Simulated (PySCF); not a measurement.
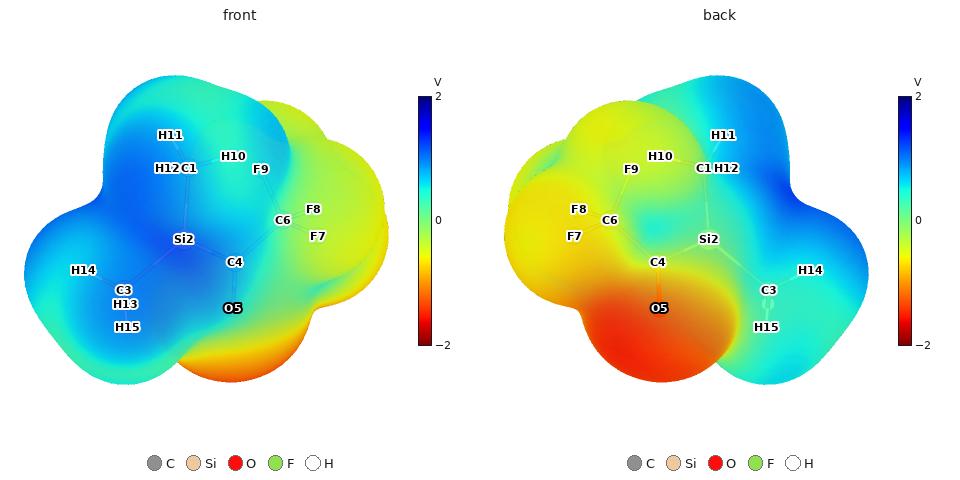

Figure. C4H6F3OSi (SMILES C[Si](C)C(=O)C(F)(F)F) (doublet). The molecular electrostatic potential painted on the density surface at 0.001 e/bohr³, seen from the front and from behind; the colour scale runs from red (negative) to blue (positive).

Geometry: GFN2-xTB.

Theory: PySCF 2.14.0, density-fitted response routines, UKS B3LYP, pcH-1 on C F H O Si, non-relativistic, mean-field spin-orbit, GIAO.

```xyz
15

C    -0.7472    1.7254   -0.1508
Si   -0.5415   -0.1508   -0.0117
C    -2.0319   -1.3087   -0.1001
C     1.1149   -0.9463    0.1420
O     1.2990   -2.1664    0.2181
C     2.2955    0.0234    0.1858
F     3.4870   -0.5540    0.2508
F     2.1993    0.8664    1.2422
F     2.2995    0.8316   -0.9015
H    -0.0257    2.2542    0.4674
H    -0.6071    2.0648   -1.1745
H    -1.7431    2.0253    0.1643
H    -2.7071   -1.1585    0.7390
H    -2.6022   -1.1564   -1.0133
H    -1.6940   -2.3419   -0.0796
```

> Describe the electrostatic potential map.

The most negative region (about −1.5 V) lies over O5, the most positive (about +1.2 V) over Si2. O5 is a likely acceptor of a hydrogen bond.

Cost: the PySCF run behind this (15 atoms in its input) took 95 s on one thread of Arm Neoverse V2, with a peak memory of 1 GiB. The host was shared with other jobs, which can slow a run.
